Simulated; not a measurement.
# Electronic density of states of liquid (K,Li)₂CO₃ at 1100 K

Liquid (K,Li)₂CO₃ at 1100 K. The cell, 180 atoms, is a snapshot of molecular dynamics with a classical force field. Calculated with the PBE functional (a plane-wave cutoff of 420 eV and the Γ point alone). The curves show what each element contributes.

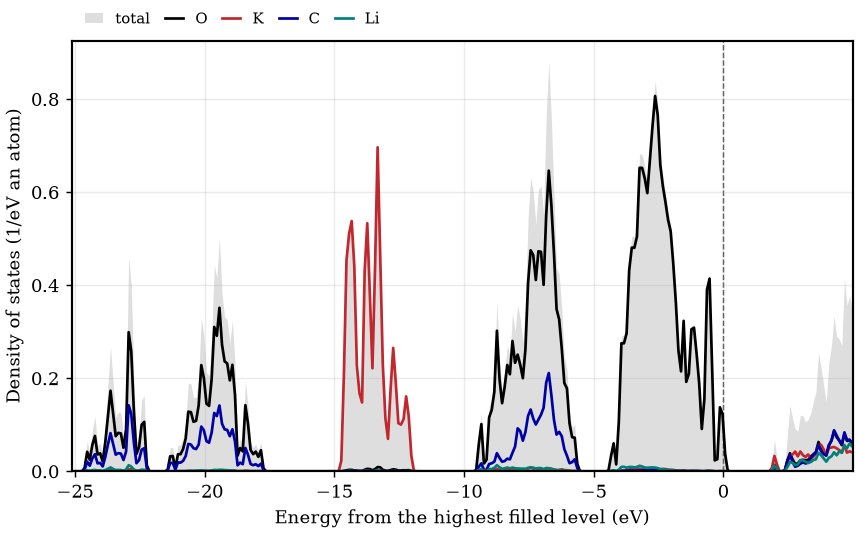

Filled and empty levels are 2.0 eV apart. Only the Γ point was run; other k-points may narrow this a little. The uppermost 1.5 eV of filled states are almost all O p. Above the gap the curves fall short of the total, since atomic orbitals describe the empty states only in part. The group between −14.7 and −12.0 eV holds 6 electrons a potassium atom: the K p shell. PBE as a rule gives too small a gap. Another cell of the same composition would give somewhat different levels, above all at the edges of the gap, where single levels can stand apart from the rest.

Measured cost: 4.7 s on 1 × NVIDIA H100 80GB HBM3 with 10 threads of AMD EPYC 7R13 (Zen 3), shared host (SCF and DOS, PBE, K23Li37C30O90, 180 atoms, k-mesh 1×1×1, cutoff 420 eV).
